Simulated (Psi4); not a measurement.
**Single-point calculation of WClOF3**

- system: WClOF3
- method: B3LYP/def2-TZVP, RKS, core potentials def2 (Psi4 1.11)

The geometry comes from this level: PBE0-D4/def2-TZVP.

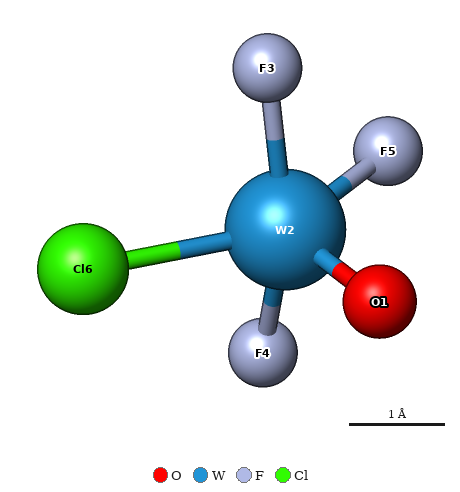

*The input geometry (ball-and-stick view, seen at a tilt; atoms are numbered from 1 in the order of the input). Sticks mark near contacts.*

**Input (calc.py)**
```python
import psi4

psi4.set_memory(1600000000)
psi4.set_num_threads(1)
psi4.core.set_output_file('output.dat', False)

geom = psi4.geometry("""
0 1
O     -0.310300    -1.609200     0.574400
W      0.026800    -0.087600    -0.025500
F      1.563800     0.388200     0.888900
F     -1.292900     0.158600    -1.299200
F      1.156400    -0.289700    -1.479000
Cl    -1.101600     1.375800     1.294100
units angstrom
symmetry c1
""")

psi4.set_options({
    'basis': 'def2-TZVP',
    'reference': 'rks',
    'scf_type': 'df',
    'guess': 'sap',
})

e_tot = psi4.energy("B3LYP", molecule=geom)
print(f'B3LYP energy: {e_tot:.10f} Eh')
```

Hardware: 1 thread of Intel Xeon (Granite Rapids), 16 GiB of memory available, shared host.

Launched with:
```bash
python calc.py
```

**The program's output**
```
=> Loading Basis Set <=

    Name: DEF2-TZVP
    Role: ORBITAL
    Keyword: BASIS

    !!!  WARNING: ECP capability is in beta. Please check occupations closely.  !!!

         ---------------------------------------------------------
                                   SCF
                              RKS Reference
                        1 Threads,   1525 MiB Core
         ---------------------------------------------------------

  ==> Geometry <==

    Molecular point group: c1
    Full point group: C1

    Geometry (in Angstrom), charge = 0, multiplicity = 1:

       Center              X                  Y                   Z               Mass
    ------------   -----------------  -----------------  -----------------  -----------------
         O           -0.271114607398    -1.647367662434     0.526932480010    15.994914619570
         W            0.065985392602    -0.125767662434    -0.072967519990   183.950930920000
         F            1.602985392602     0.350032337566     0.841432480010    18.998403162730
         F           -1.253714607398     0.120432337566    -1.346667519990    18.998403162730
         F            1.195585392602    -0.327867662434    -1.526467519990    18.998403162730
         CL          -1.062414607398     1.337632337566     1.246632480010    34.968852682000

  Running in c1 symmetry.

  Rotational constants: A =      0.08926  B =      0.05828  C =      0.04853 [cm^-1]
  Rotational constants: A =   2675.94480  B =   1747.19922  C =   1454.77365 [MHz]
  Nuclear repulsion =  385.883011209019912

  Charge       = 0
  Multiplicity = 1
  Electrons    = 66
  Nalpha       = 33
  Nbeta        = 33

  ==> Algorithm <==

  SCF Algorithm Type is DF.
  DIIS enabled.
  MOM disabled.
  Fractional occupation disabled.
  Guess Type is SAP.
  Energy threshold   = 1.00e-06
  Density threshold  = 1.00e-06
  Integral threshold = 1.00e-12

  ==> Primary Basis <==

  Basis Set: DEF2-TZVP
    Blend: DEF2-TZVP
    Number of shells: 71
    Number of basis functions: 201
    Number of Cartesian functions: 232
    Spherical Harmonics?: true
    Max angular momentum: 3

  Core potential: DEF2-TZVP
    Number of shells: 4
    Number of ECP primitives: 10
    Number of ECP core electrons: 60
    Max angular momentum: 3

  ==> DFT Potential <==

   => LibXC <=

    Version 7.1.2

   => Composite Functional: B3LYP <=

    B3LYP Hyb-GGA Exchange-Correlation Functional

    Deriv               =              1
    GGA                 =           TRUE
    Meta                =          FALSE

    Exchange Hybrid     =           TRUE
    MP2 Hybrid          =          FALSE

   => Exchange Functionals <=

    0.0800   Slater exchange
    0.7200         Becke 88

   => Exact (HF) Exchange <=

    0.2000               HF

   => Correlation Functionals <=

    0.1900   Vosko, Wilk & Nusair (VWN5_RPA)
    0.8100   Lee, Yang & Parr

   => LibXC Density Thresholds  <==

    XC_HYB_GGA_XC_B3LYP:  1.00E-15

   => Molecular Quadrature <=

    Radial Scheme          =       TREUTLER
    Pruning Scheme         =           NONE
    Nuclear Scheme         =       TREUTLER

    Blocking Scheme        =         OCTREE
    BS radius alpha        =              1
    Pruning alpha          =              1
    Radial Points          =             75
    Spherical Points       =            302
    Total Points           =         130407
    Total Blocks           =           1062
    Max Points             =            256
    Max Functions          =            188
    Weights Tolerance      =       1.00E-15

   => Loading Basis Set <=

    Name: (DEF2-TZVP AUX)
    Role: JKFIT
    Keyword: DF_BASIS_SCF

  ==> Integral Setup <==

  DFHelper Memory: AOs need 0.199 GiB; user supplied 0.641 GiB.
  SCF_SUBTYPE=INCORE selected. In-core MEM_DF algorithm will be used.
  Using in-core AOs.

  ==> MemDFJK: Density-Fitted J/K Matrices <==

    J tasked:                   Yes
    K tasked:                   Yes
    wK tasked:                   No
    Memory [MiB]:               656
    Algorithm:                 Core
    Schwarz Cutoff:           1E-12
    Mask sparsity (%):       8.1681
    Fitting Condition:        1E-10

   => Auxiliary Basis Set <=

  Basis Set: (DEF2-TZVP AUX)
    Blend: DEF2-UNIVERSAL-JKFIT
    Number of shells: 183
    Number of basis functions: 663
    Number of Cartesian functions: 868
    Spherical Harmonics?: true
    Max angular momentum: 6

  Cached 100.0% of DFT collocation blocks in 0.476 [GiB].

  Minimum eigenvalue in the overlap matrix is 2.3672591089E-03.
  Reciprocal condition number of the overlap matrix is 4.7276606547E-04.
    Using symmetric orthogonalization.

  ==> Pre-Iterations <==

  ==> SAP guess <==

   => Molecular Quadrature <=

    Radial Scheme          =       TREUTLER
    Pruning Scheme         =           NONE
    Nuclear Scheme         =       TREUTLER

    Blocking Scheme        =         OCTREE
    BS radius alpha        =              1
    Pruning alpha          =              1
    Radial Points          =             75
    Spherical Points       =            302
    Total Points           =         130407
    Total Blocks           =           1062
    Max Points             =            256
    Max Functions          =            188
    Weights Tolerance      =       1.00E-15

   -------------------------------------------------------
    Irrep   Nso     Nmo     Nalpha   Nbeta   Ndocc  Nsocc
   -------------------------------------------------------
     A        201     201      33      33      33       0
   -------------------------------------------------------
    Total     201     201      33      33      33       0
   -------------------------------------------------------

  ==> Iterations <==

                           Total Energy        Delta E     RMS |[F,P]|

   @DF-RKS iter   1:   247.07257447190227    2.47073e+02   9.48743e-01 ADIIS
   @DF-RKS iter   2:  -867.42907653796976   -1.11450e+03   4.06845e-02 DIIS/ADIIS
   @DF-RKS iter   3:  -846.47182020790569    2.09573e+01   5.17161e-02 DIIS/ADIIS
   @DF-RKS iter   4:  -890.21224580075307   -4.37404e+01   1.97293e-02 DIIS/ADIIS
   @DF-RKS iter   5:  -847.00794786903566    4.32043e+01   4.51118e-02 DIIS/ADIIS
   @DF-RKS iter   6:  -901.01305386156935   -5.40051e+01   9.94470e-03 DIIS/ADIIS
   @DF-RKS iter   7:  -900.61865545712158    3.94398e-01   1.04467e-02 DIIS/ADIIS
   @DF-RKS iter   8:  -902.26211568693304   -1.64346e+00   3.52253e-03 DIIS/ADIIS
   @DF-RKS iter   9:  -902.34647889423024   -8.43632e-02   3.65204e-03 DIIS/ADIIS
   @DF-RKS iter  10:  -902.53058290842432   -1.84104e-01   5.31629e-04 DIIS/ADIIS
   @DF-RKS iter  11:  -902.53322302091271   -2.64011e-03   2.07821e-04 DIIS/ADIIS
   @DF-RKS iter  12:  -902.53405185628560   -8.28835e-04   3.67343e-05 DIIS
   @DF-RKS iter  13:  -902.53406484977540   -1.29935e-05   1.99683e-05 DIIS
   @DF-RKS iter  14:  -902.53406909494072   -4.24517e-06   9.53583e-06 DIIS
   @DF-RKS iter  15:  -902.53407027327989   -1.17834e-06   1.49213e-06 DIIS
   @DF-RKS iter  16:  -902.53407031599113   -4.27112e-08   3.64090e-07 DIIS
  Energy and wave function converged.

  ==> Post-Iterations <==

   Electrons on quadrature grid:
      Ntotal   =   66.0000180971 ; deviation = 1.810e-05

    Orbital Energies [Eh]
    ---------------------

    Doubly Occupied:

       1A   -101.558682     2A    -24.720258     3A    -24.719766
       4A    -24.719730     5A    -19.222446     6A     -9.492664
       7A     -7.250434     8A     -7.247220     9A     -7.247177
      10A     -3.160263    11A     -1.814222    12A     -1.809352
      13A     -1.802163    14A     -1.221813    15A     -1.205264
      16A     -1.190114    17A     -0.996819    18A     -0.855628
      19A     -0.562236    20A     -0.540344    21A     -0.536371
      22A     -0.528858    23A     -0.516999    24A     -0.487467
      25A     -0.472489    26A     -0.468957    27A     -0.450820
      28A     -0.445237    29A     -0.436383    30A     -0.416229
      31A     -0.412842    32A     -0.370386    33A     -0.367022

    Virtual:

      34A     -0.166472    35A     -0.109572    36A     -0.100224
      37A     -0.062221    38A     -0.015412    39A      0.003455
      40A      0.089337    41A      0.091007    42A      0.093222
      43A      0.169632    44A      0.192063    45A      0.211486
      46A      0.216949    47A      0.218018    48A      0.238839
      49A      0.294652    50A      0.308765    51A      0.321501
      52A      0.380734    53A      0.388113    54A      0.411413
      55A      0.421876    56A      0.455701    57A      0.481358
      58A      0.499080    59A      0.537589    60A      0.560501
      61A      0.566971    62A      0.608052    63A      0.631715
      64A      0.643695    65A      0.672076    66A      0.683673
      67A      0.691517    68A      0.719852    69A      0.726774
      70A      0.755671    71A      0.783566    72A      0.888665
      73A      0.907378    74A      0.923612    75A      0.934198
      76A      0.938034    77A      0.950134    78A      0.954955
      79A      0.995309    80A      0.997520    81A      1.009475
      82A      1.016770    83A      1.023842    84A      1.097106
      85A      1.253471    86A      1.259051    87A      1.430616
      88A      1.481640    89A      1.482987    90A      1.589876
      91A      1.624767    92A      1.714703    93A      1.721098
      94A      1.781448    95A      1.799743    96A      1.833467
      97A      1.854753    98A      1.860858    99A      1.909969
     100A      1.940279   101A      1.955235   102A      1.965103
     103A      1.972576   104A      2.006774   105A      2.009419
     106A      2.037067   107A      2.038567   108A      2.054264
     109A      2.055509   110A      2.090553   111A      2.176178
     112A      2.194163   113A      2.206303   114A      2.207111
     115A      2.229545   116A      2.270843   117A      2.318766
     118A      2.348062   119A      2.367417   120A      2.481790
     121A      2.543019   122A      2.580479   123A      2.593863
     124A      2.692768   125A      2.700176   126A      2.862988
     127A      2.936869   128A      3.213285   129A      3.216165
     130A      3.252640   131A      3.272790   132A      3.285775
     133A      3.373377   134A      3.534699   135A      3.607219
     136A      3.622430   137A      3.623388   138A      3.920413
     139A      4.003691   140A      4.069699   141A      5.039148
     142A      5.040396   143A      5.052256   144A      5.074714
     145A      5.122189   146A      5.138107   147A      5.151477
     148A      6.167147   149A      6.221260   150A      6.448984
     151A      6.449677   152A      6.647910   153A      6.782450
     154A      6.792270   155A      6.801835   156A      6.805197
     157A      6.806341   158A      6.808461   159A      6.814701
     160A      6.815508   161A      6.816036   162A      6.816064
     163A      6.817822   164A      6.817956   165A      6.818582
     166A      6.829533   167A      6.832058   168A      6.847837
     169A      6.858362   170A      6.862216   171A      6.889620
     172A      6.902128   173A      6.928522   174A      8.199575
     175A      8.216263   176A      8.217892   177A      8.226267
     178A      8.238766   179A      8.245477   180A      8.282308
     181A      8.363309   182A      8.402658   183A      8.405676
     184A      8.440893   185A      8.523244   186A      8.654618
     187A      8.738454   188A      8.759699   189A     10.661947
     190A     10.666139   191A     10.900335   192A     24.857019
     193A     42.032196   194A     42.271834   195A     42.414901
     196A     43.503051   197A     56.696784   198A     56.697797
     199A     56.856092   200A     69.855982   201A    581.624146

    Final Occupation by Irrep:
              A
    DOCC [    33 ]
    NA   [    33 ]
    NB   [    33 ]

  @DF-RKS Final Energy:  -902.53407031599113

   => Energetics <=

    Nuclear Repulsion Energy =            385.8830112090199123
    One-Electron Energy =               -2038.5642826878054166
    Two-Electron Energy =                 811.4894656674015323
    DFT Exchange-Correlation Energy =     -61.3422645046071935
    Empirical Dispersion Energy =           0.0000000000000000
    VV10 Nonlocal Energy =                  0.0000000000000000
    Total Energy =                       -902.5340703159911300

Computation Completed

Properties will be evaluated at   0.000000,   0.000000,   0.000000 [a0]

Properties computed using the SCF density matrix

 Multipole Moments:

 ------------------------------------------------------------------------------------
     Multipole            Electronic (a.u.)      Nuclear  (a.u.)        Total (a.u.)
 ------------------------------------------------------------------------------------

 L = 1.  Multiply by 2.5417464519 to convert [e a0] to [Debye]
 Dipole X            :         10.1080085          -10.2091775           -0.1011690
 Dipole Y            :        -16.8871238           17.1652031            0.2780793
 Dipole Z            :        -11.4274380           11.5298686            0.1024306
 Magnitude           :                                                    0.3131378

 ------------------------------------------------------------------------------------

	total time  =         11 seconds =       0.18 minutes
```

**Standard output**
```
B3LYP energy: -902.5340703160 Eh
```

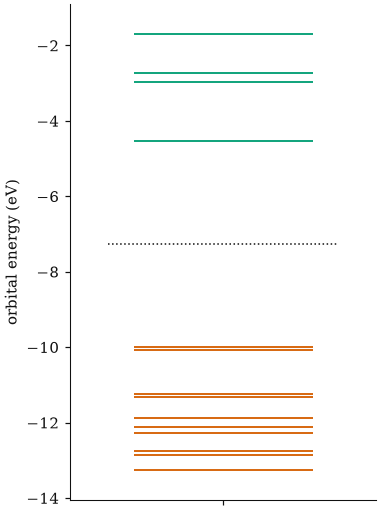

*Orbital energies near the frontier; the dotted line parts filled from empty levels, and levels within 0.02 eV of each other stand side by side.*

Highest filled −9.99 eV, lowest empty −4.53 eV, 5.46 eV apart.

**Results in brief**

| quantity | value |
| --- | --- |
| outcome | converged |
| total energy | −902.534070 hartree |
| basis functions | 201 |
| HOMO | −9.99 eV |
| LUMO | −4.53 eV |
| dipole moment | 0.80 D |
| wall time | 12 s |
| peak memory | 0.91 GiB |
